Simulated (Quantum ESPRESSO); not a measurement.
# Band gap under strain: 1T-SrI₂ monolayer

Runs of 1T-SrI₂ monolayer, by PBE in Quantum ESPRESSO; each point is a run of its own. Spin–orbit coupling is left out.

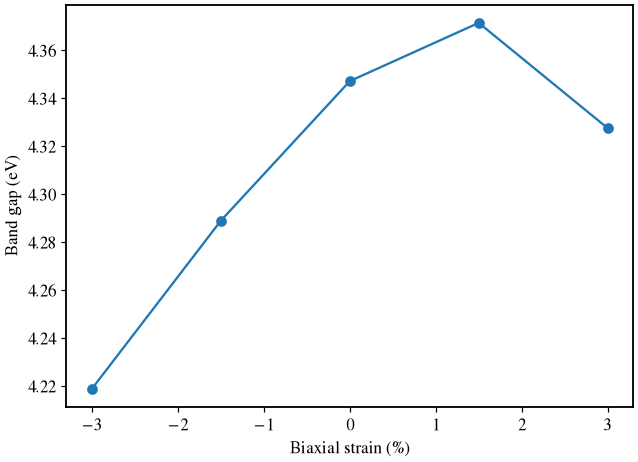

The gap is 4.35 eV in the starting cell, from which the strain counts, 4.22 eV at −3 % and 4.33 eV at +3 %. It is widest at 1.5 %. The gaps are taken between the mesh's k-points, so a finer mesh can make them a little smaller.

| Biaxial strain (%) | Band gap (eV) |
| --- | --- |
| −3 | 4.22 |
| −1.5 | 4.29 |
| 0 | 4.35 |
| 1.5 | 4.37 |
| 3 | 4.33 |

Unless a measurement is named, the values are calculated.

The run (Quantum ESPRESSO, whole script of 5 runs, PBE, SrI2, k-mesh 12×12×1, cutoff 40 Ry) took 5.1 min on 4 MPI ranks of Arm Neoverse V2, shared host.

[This study's Quantum ESPRESSO runs used version 7.5.]
